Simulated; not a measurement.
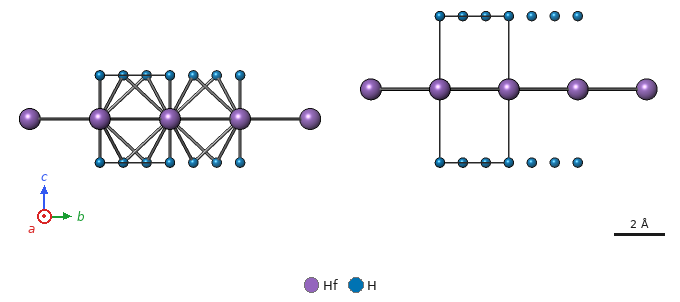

Two geometries of a crystal of HfH3 (a generated structure, set up in P6/mmm) (coarse preliminary run), drawn at one scale. One is the start of a relaxation, the other its converged end. A ball-and-stick model of the cell of the calculation, repeated 1 × 2 × 1 with one cell outlined, seen along the a axis.

Computed with an electronic-structure code, DFT PBE, scalar-relativistic, plane waves, PAW. Settings: plane-wave cutoff 420 eV; k-point mesh 6 × 6 × 4; occupations gaussian; smearing width 0.1 eV; no spin polarisation; cell and atoms relaxed; force threshold 0.04 eV/Å; at most 70 steps.

Which one is relaxed?

The left one is the relaxed one. After 11 accepted moves (12 points after the start) the energy has fallen by 940 meV per atom. All forces vanish by symmetry, so only the cell relaxes. Pressure: −16.32 GPa at the start and 0.01 GPa at the end. At 1 point the geometry stayed and the basis and grid were re-selected for the new cell (energy shift of 1.0 meV per atom at most each time). The atoms keep their places relative to the cell (all moves are under 0.005 Å). Cell: a = b 3.195 → 3.250 Å (+1.7 %), c 5.883 → 3.502 Å (−40.5 %). Volume −38.4 %. Some distances before and after: H–Hf 2.941 → 1.751 Å, H–Hf 3.472 → 2.566 Å, Hf–Hf 3.195 → 3.250 Å. New bonds form: H–Hf (2.94 → 1.75 Å). The space group stays P6/mmm (No. 191). The run took 50 s on 1 thread of AMD EPYC (Zen 3), with other jobs on the host, peak memory 0.34 GiB.
